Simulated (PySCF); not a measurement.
# Run report: CH₃F₃O, spin–spin coupling calculation

The run: spin–spin coupling calculation of CH₃F₃O. Method and program: B3LYP/pcJ-1 indirect spin-spin coupling, non-relativistic, gas phase (PySCF 2.14.0).

The geometry comes from this level: PBE0-D3(BJ)/def2-SVPD. Figures and captions count atoms from 1; the log counts them from 0 in places.

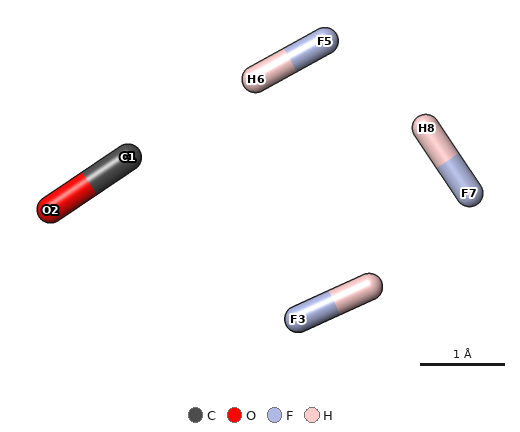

Figure 1. The structure as given in the input (stick view, seen on its broad side; atoms are numbered from 1 in the order of the input). Bond lengths as drawn: C–O 1.12 Å and F–H 0.94 to 0.95 Å.

**Input file**
```
{"job": {"kind": "j", "xc": "B3LYP", "basis": "pcJ-1"}, "charge": 0, "multiplicity": 1, "parts": [{"atoms": "0-1", "charge": 0, "multiplicity": 1}, {"atoms": "2-3", "charge": 0, "multiplicity": 1}, {"atoms": "4-5", "charge": 0, "multiplicity": 1}, {"atoms": "6-7", "charge": 0, "multiplicity": 1}]}
C      0.675662    -0.339480    -0.019240
O     -0.401718    -0.257961     0.287194
F      0.487230    -0.777877    -2.803922
H      1.333445    -0.807629    -3.210376
F      3.266748    -0.541423    -0.923840
H      2.379379    -0.471220    -0.583441
F      2.975743    -0.796597    -3.421331
H      3.242379    -0.703952    -2.517602
```

The first line tells a small driver script what to run in PySCF; the rest is the geometry in Å.

Hardware: 1 CPU thread, shared host.

Launched with:
```bash
OMP_NUM_THREADS=1 python <driver script> task.json out
```

**Log**
```
coarse grid: 7296 points
cycle   1  E = -414.4656177571  dE =  1.701e-01  |g| = 1.048e+00  |ddm| = 1.843e+00
cycle   2  E = -413.9477641321  dE =  5.179e-01  |g| = 2.047e+00  |ddm| = 1.223e+00
cycle   3  E = -414.6092983103  dE = -6.615e-01  |g| = 4.270e-01  |ddm| = 8.849e-01
cycle   4  E = -414.6388593031  dE = -2.956e-02  |g| = 4.748e-02  |ddm| = 1.888e-01
cycle   5  E = -414.6391474522  dE = -2.881e-04  |g| = 1.132e-02  |ddm| = 2.204e-02
cycle   6  E = -414.6391659521  dE = -1.850e-05  |g| = 5.267e-03  |ddm| = 7.768e-03
cycle   7  E = -414.6391695806  dE = -3.629e-06  |g| = 8.589e-04  |ddm| = 2.185e-03
final grid: 73344 points
cycle   8  E = -414.6873116686  dE = -1.996e-04  |g| = 6.308e-03  |ddm| = 1.572e-02
cycle   9  E = -414.6872893738  dE =  2.229e-05  |g| = 1.279e-02  |ddm| = 6.834e-03
cycle  10  E = -414.6873168689  dE = -2.750e-05  |g| = 1.260e-03  |ddm| = 5.427e-03
cycle  11  E = -414.6873171293  dE = -2.604e-07  |g| = 5.102e-04  |ddm| = 7.421e-04
cycle  12  E = -414.6873171640  dE = -3.467e-08  |g| = 7.192e-05  |ddm| = 2.152e-04
cycle  13  E = -414.6873171649  dE = -8.831e-10  |g| = 1.411e-05  |ddm| = 4.974e-05
converged SCF energy = -414.6873171649

Indirect spin-spin couplings (Hz)
  i      j    bonds     total        FC       PSO       DSO        SD
  0 C    1 O    1     18.072    13.443    12.339     0.072    -7.782
  0 C    2 F   99     26.242    26.473    -0.346     0.263    -0.149
  0 C    4 F   99    144.133   136.564     4.353     0.229     2.986
  0 C    5 H   99      3.129     1.448    -0.789     1.508     0.963
  0 C    6 F   99      1.010     0.897     0.109     0.039    -0.036
  1 O    2 F   99      0.730    -0.536     2.351     0.007    -1.092
  1 O    4 F   99    -10.916    -2.261    -5.959     0.148    -2.844
  1 O    5 H   99     -1.058     1.218    -1.828     0.066    -0.513
  2 F    3 H    1    392.809   245.478   154.883     1.851    -9.403
  2 F    4 F   99     -2.653    -2.939     0.003    -0.078     0.361
  2 F    5 H   99      0.336     0.381    -1.235     1.280    -0.090
  2 F    6 F   99    -92.019   -52.832   -62.581    -0.073    23.467
  2 F    7 H   99     -1.531    -2.311     1.321    -0.184    -0.357
  3 H    6 F   99    -49.118   -52.261    -5.110     4.704     3.548
  4 F    5 H    1    390.790   268.225   130.763     1.537    -9.735
  4 F    6 F   99    -52.019   -15.269   -61.942    -0.035    25.226
  4 F    7 H   99    -59.141   -62.084    -5.404     4.971     3.376
  5 H    6 F   99     -1.433    -1.680     1.236    -0.882    -0.107
  6 F    7 H    1    396.154   266.197   137.793     1.974    -9.809

== part 1 alone, relaxed ==
coarse grid: 2176 points
cycle   1  E = -113.2298809480  dE =  1.934e-01  |g| = 5.873e-01  |ddm| = 1.371e+00
cycle   2  E = -112.8923200837  dE =  3.376e-01  |g| = 1.482e+00  |ddm| = 7.919e-01
cycle   3  E = -113.2895162785  dE = -3.972e-01  |g| = 3.612e-02  |ddm| = 6.133e-01
cycle   4  E = -113.2898047058  dE = -2.884e-04  |g| = 1.206e-02  |ddm| = 5.467e-02
cycle   5  E = -113.2898364249  dE = -3.172e-05  |g| = 2.038e-03  |ddm| = 1.165e-02
cycle   6  E = -113.2898370974  dE = -6.725e-07  |g| = 2.512e-04  |ddm| = 9.376e-04
final grid: 22416 points
cycle   7  E = -113.3170451862  dE = -4.689e-05  |g| = 5.596e-03  |ddm| = 5.856e-03
cycle   8  E = -113.3170236718  dE =  2.151e-05  |g| = 1.234e-02  |ddm| = 7.146e-03
cycle   9  E = -113.3170499258  dE = -2.625e-05  |g| = 4.606e-04  |ddm| = 5.257e-03
cycle  10  E = -113.3170499650  dE = -3.922e-08  |g| = 4.535e-05  |ddm| = 2.329e-04
cycle  11  E = -113.3170499654  dE = -3.949e-10  |g| = 8.256e-06  |ddm| = 3.467e-05
converged SCF energy = -113.3170499654

Indirect spin-spin couplings (Hz)
  i      j    bonds     total        FC       PSO       DSO        SD
  0 C    1 O    1     21.281    12.497    14.968     0.093    -6.277

== part 2 alone, relaxed ==
coarse grid: 1712 points
cycle   1  E = -100.3928215026  dE = -3.062e-02  |g| = 5.286e-01  |ddm| = 6.932e-01
cycle   2  E = -100.3653726940  dE =  2.745e-02  |g| = 7.300e-01  |ddm| = 5.187e-01
cycle   3  E = -100.4351163425  dE = -6.974e-02  |g| = 2.142e-02  |ddm| = 2.796e-01
cycle   4  E = -100.4351807177  dE = -6.438e-05  |g| = 4.179e-03  |ddm| = 1.049e-02
cycle   5  E = -100.4351827040  dE = -1.986e-06  |g| = 7.823e-05  |ddm| = 1.448e-03
final grid: 16976 points
cycle   6  E = -100.4417514148  dE = -4.268e-05  |g| = 2.754e-03  |ddm| = 5.276e-03
cycle   7  E = -100.4417508687  dE =  5.461e-07  |g| = 3.403e-03  |ddm| = 2.281e-03
cycle   8  E = -100.4417523168  dE = -1.448e-06  |g| = 1.385e-04  |ddm| = 1.278e-03
cycle   9  E = -100.4417523188  dE = -1.975e-09  |g| = 9.983e-06  |ddm| = 4.750e-05
cycle  10  E = -100.4417523188  dE = -1.430e-11  |g| = 1.153e-06  |ddm| = 5.354e-06
converged SCF energy = -100.4417523188

Indirect spin-spin couplings (Hz)
  i      j    bonds     total        FC       PSO       DSO        SD
  0 F    1 H    1    365.076   153.472   218.341     0.320    -7.057
```

**Results in brief**

| quantity | value |
| --- | --- |
| outcome | converged |
| total energy | −414.687317 hartree |
| HOMO | −10.59 eV |
| LUMO | −1.98 eV |
| dipole moment | 2.51 D |
| wall time | 23 s |
| peak memory | 0.73 GiB |

Hardware: one thread of Arm Neoverse V1. The machine was shared with other jobs.
